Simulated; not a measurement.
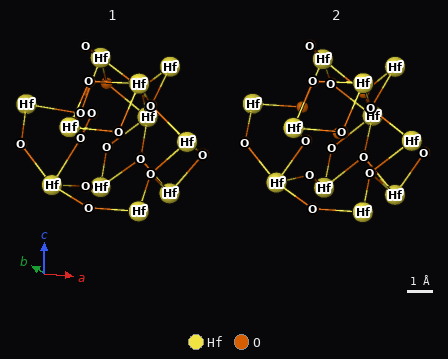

Two geometries of a defect cell of composition Hf$_{31}$O$_{65}$ (cell charge +2), drawn at one scale. One is the start of a relaxation, the other its converged end. A ball-and-stick model of the atoms within 4.2 Å of the atom that moves most (axes of the cell of the calculation (origin shifted)), seen slightly off an axis.

Method: DFT, PBEsol, PAW, plane waves. Settings: plane-wave cutoff 420 eV; k-point mesh 1 × 1 × 1; mesh shifted by (0.25, 0.25, 0.25); collinear spin; atoms relaxed in a fixed cell; force threshold 0.03 eV/Å; at most 80 steps.

Question: Which geometry has the lower energy?

Answer: Structure 1 is the relaxed one. The energy falls by 4.658 eV per cell of the calculation in 21 geometry steps. Largest force component: 1.4 eV/Å at the start, 0.029 eV/Å at the end. An O atom moves most: 1.29 Å along [−3 0 2]. Largest moves by element: O 1.29 Å, Hf 0.13 Å. The lattice vectors keep their values. Near-neighbour distances that change, for instance: O–O 2.019 → 1.347 Å, O–O 2.001 → 1.330 Å, Hf–O 2.076 → 2.413 Å, Hf–O 2.171 → 2.489 Å. New bonds form, among them: O–O (2.00 → 1.33 Å), O–O (2.02 → 1.35 Å). Among the angles between lasting bonds that change: Hf–O–Hf 104.2° → 95.0°, Hf–O–Hf 102.1° → 110.4°, Hf–O–Hf 98.4° → 106.1°. The program noted that the starting moments weren't kept. The run may lie on a higher electronic state than the lowest, so the end point isn't shown to be the ground-state structure.

Limits of the set-up: the cell is charged, on a uniform background, and energies carry no finite-size correction.

Cost: the PBEsol relaxation behind this (96 atoms in its input) needed 54 s of wall time on one NVIDIA GB200 GPU, with 8 threads of Arm Neoverse V2. Command: `dft run in.yaml --threads 8 --pin off --max-ram 118750MiB --runs-dir r --events-out ev --progress --plain --backend cuda --devices 0, --max-vram 170GiB`. The host was shared with other jobs. The program was a development build.
